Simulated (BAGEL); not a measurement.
# C3H3FS (SMILES FCC1=CS1): HF/cc-pVDZ (density fitting with qzvpp-jkfit)

Aim: the vertical singlet–triplet gap of C3H3FS at HF/cc-pVDZ (density fitting with qzvpp-jkfit), from 2 runs. 

Program for the calculation: BAGEL 1.2.2.

### Step 1. Starting point

The species is C3H3FS (8 atoms), meant as a singlet with charge 0. SMILES: `FCC1=CS1`. The shape is that of a PBE0-D4/def2-TZVP optimisation. This is one conformer, not always the lowest.

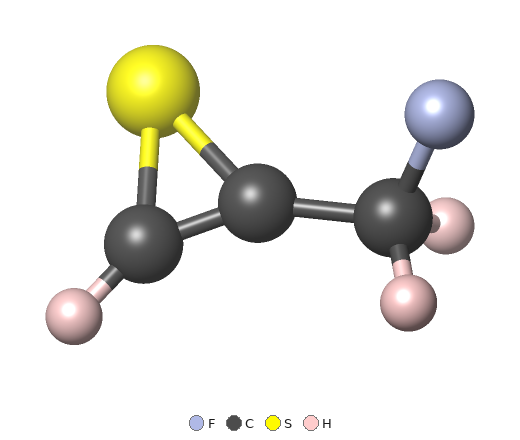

The structure, seen from a chosen angle (fluorine light blue, carbon dark grey, sulfur yellow, hydrogen pink).

### Step 2. A single-point energy at HF/cc-pVDZ (density fitting with qzvpp-jkfit)

job.json reads:

```json
{ "bagel": [

{
  "title": "molecule",
  "basis": "cc-pvdz.json",
  "df_basis": "qzvpp-jkfit",
  "angstrom": true,
  "geometry": [
    { "atom": "F", "xyz": [      -0.195000,       1.657900,       1.248100 ] },
    { "atom": "C", "xyz": [       0.541600,       0.889100,       0.375800 ] },
    { "atom": "C", "xyz": [      -0.249000,      -0.228300,      -0.139300 ] },
    { "atom": "C", "xyz": [      -0.413600,      -1.457200,      -0.438900 ] },
    { "atom": "S", "xyz": [      -1.806800,      -0.481900,      -1.090600 ] },
    { "atom": "H", "xyz": [       1.422600,       0.509300,       0.902100 ] },
    { "atom": "H", "xyz": [       0.858000,       1.528900,      -0.455500 ] },
    { "atom": "H", "xyz": [      -0.065800,      -2.474800,      -0.457600 ] }
  ]
},

{ "title": "hf" },

{ "title": "print", "file": "orbitals.molden", "orbitals": true }

]}
```

The basis set cc-pVDZ is read from a file made from the Basis Set Exchange's data (not shown).

The run is started by

```bash
$ BAGEL_NUM_THREADS=1 BAGEL job.json > job.out
```

Standard output:

```text
* using 1 threads per process

  ===============================================================
  ===============================================================

  *** Geometry ***

  { "atom" : "F", "xyz" : [     -0.368497,      3.132977,      2.358567 ] },
  { "atom" : "C", "xyz" : [      1.023476,      1.680155,      0.710159 ] },
  { "atom" : "C", "xyz" : [     -0.470542,     -0.431424,     -0.263239 ] },
  { "atom" : "C", "xyz" : [     -0.781591,     -2.753709,     -0.829401 ] },
  { "atom" : "S", "xyz" : [     -3.414357,     -0.910659,     -2.060935 ] },
  { "atom" : "H", "xyz" : [      2.688324,      0.962438,      1.704722 ] },
  { "atom" : "H", "xyz" : [      1.621385,      2.889202,     -0.860770 ] },
  { "atom" : "H", "xyz" : [     -0.124344,     -4.676694,     -0.864739 ] },

  Number of auxiliary basis functions:      484

  Since a DF basis is specified, we compute 2- and 3-index integrals:
    o Being stored without compression. Storage requirement is 0.031 GB

  Number of basis functions:       89
  Number of electrons      :       46

    * METHOD: MOLECULE                             0.21

  *** RHF ***

  === Nuclear Repulsion ===
   199.7043805769

      * DIIS with orbital gradients will be used.

  === RHF iteration (cc-pvdz.json) ===
      0       -612.09103624          0.01080537           0.07
      1       -612.19007872          0.00581162           0.07
      2       -612.21528175          0.00145940           0.07
      3       -612.21751414          0.00034495           0.07
      4       -612.21759043          0.00011998           0.07
      5       -612.21760659          0.00004254           0.07
      6       -612.21761035          0.00002224           0.07
      7       -612.21761135          0.00000972           0.07
      8       -612.21761164          0.00000507           0.07
      9       -612.21761170          0.00000264           0.07
     10       -612.21761172          0.00000131           0.07
     11       -612.21761172          0.00000066           0.07
     12       -612.21761172          0.00000034           0.07
     13       -612.21761172          0.00000018           0.07
     14       -612.21761173          0.00000007           0.07
     15       -612.21761173          0.00000004           0.07
     16       -612.21761173          0.00000002           0.07
     17       -612.21761173          0.00000001           0.07
     18       -612.21761173          0.00000001           0.07
    * SCF iteration converged.

    * Permanent dipole moment:
           (   -1.258911,     0.584499,     0.083266) a.u.

    * METHOD: HF                                   1.51

    * METHOD: PRINT                                0.01

  ===============================================================
```

Wall time 2 s (1 thread of Arm Neoverse V2, shared host); peak memory 0.12 GiB.

### Step 3. The triplet at the same level

input.json reads:

```json
{ "bagel": [

{
  "title": "molecule",
  "basis": "cc-pvdz.json",
  "df_basis": "qzvpp-jkfit",
  "angstrom": true,
  "geometry": [
    { "atom": "F", "xyz": [   -0.195000,    1.657900,    1.248100 ] },
    { "atom": "C", "xyz": [    0.541600,    0.889100,    0.375800 ] },
    { "atom": "C", "xyz": [   -0.249000,   -0.228300,   -0.139300 ] },
    { "atom": "C", "xyz": [   -0.413600,   -1.457200,   -0.438900 ] },
    { "atom": "S", "xyz": [   -1.806800,   -0.481900,   -1.090600 ] },
    { "atom": "H", "xyz": [    1.422600,    0.509300,    0.902100 ] },
    { "atom": "H", "xyz": [    0.858000,    1.528900,   -0.455500 ] },
    { "atom": "H", "xyz": [   -0.065800,   -2.474800,   -0.457600 ] }
  ]
},
{ "title": "uhf", "nopen": 2 },
{ "title": "print", "file": "orbitals.molden", "orbitals": true }

]}
```

The basis set cc-pVDZ is read from a file made from the Basis Set Exchange's data (not shown).

The run is started by

```bash
$ BAGEL_NUM_THREADS=1 BAGEL input.json > input.out
```

Standard output:

```text
* using 1 threads per process

  ===============================================================
  ===============================================================

  *** Geometry ***

  { "atom" : "F", "xyz" : [     -0.368497,      3.132977,      2.358567 ] },
  { "atom" : "C", "xyz" : [      1.023476,      1.680155,      0.710159 ] },
  { "atom" : "C", "xyz" : [     -0.470542,     -0.431424,     -0.263239 ] },
  { "atom" : "C", "xyz" : [     -0.781591,     -2.753709,     -0.829401 ] },
  { "atom" : "S", "xyz" : [     -3.414357,     -0.910659,     -2.060935 ] },
  { "atom" : "H", "xyz" : [      2.688324,      0.962438,      1.704722 ] },
  { "atom" : "H", "xyz" : [      1.621385,      2.889202,     -0.860770 ] },
  { "atom" : "H", "xyz" : [     -0.124344,     -4.676694,     -0.864739 ] },

  Number of auxiliary basis functions:      484

  Since a DF basis is specified, we compute 2- and 3-index integrals:
    o Being stored without compression. Storage requirement is 0.031 GB

  Number of basis functions:       89
  Number of electrons      :       46

    * METHOD: MOLECULE                             0.21

  *** Open-shell HF ***

  === Nuclear Repulsion ===
   199.7043805769

      * DIIS with orbital gradients will be used.

  === UHF iteration (cc-pvdz.json) ===
      0       -611.91843179          0.02558752           0.14
      1       -612.06457233          0.01570268           0.14
      2       -612.10484280          0.01001191           0.14
      3       -612.12711787          0.00138111           0.15
      4       -612.12903435          0.00090404           0.15
      5       -612.12970005          0.00037754           0.15
      6       -612.13007296          0.00027205           0.15
      7       -612.13023375          0.00022022           0.14
      8       -612.13039416          0.00017387           0.15
      9       -612.13056389          0.00011231           0.15
[... 21 lines of this table left out ...]
     31       -612.13066065          0.00000002           0.14
     32       -612.13066065          0.00000001           0.14
     33       -612.13066065          0.00000001           0.14
     34       -612.13066065          0.00000001           0.14
    * SCF iteration converged.

    * S^2 (UHF) is 2.0326

    * Permanent dipole moment:
           (   -0.632576,     0.511970,     0.450574) a.u.

    * METHOD: UHF                                  5.19

    * METHOD: PRINT                                0.01

  ===============================================================
```

It took 5.7 s on 1 thread of Arm Neoverse V2, shared host; peak memory 0.12 GiB.

### Step 4. Results

Level: HF/cc-pVDZ (density fitting with qzvpp-jkfit).

```
                                        quantity          value
                           singlet: total energy  -612.21761 Eh
                          singlet: dipole moment         3.53 D
                            singlet: HOMO energy       -8.19 eV
                            singlet: LUMO energy        3.36 eV
                          singlet: HOMO–LUMO gap       11.54 eV
                           triplet: total energy  -612.13066 Eh
                          triplet: dipole moment         2.36 D
                                   triplet: ⟨S²⟩          2.033
vertical energy of the triplet above the singlet       2.366 eV
```

In words: At this shape the triplet lies 2.37 eV (228 kJ/mol) above the singlet.
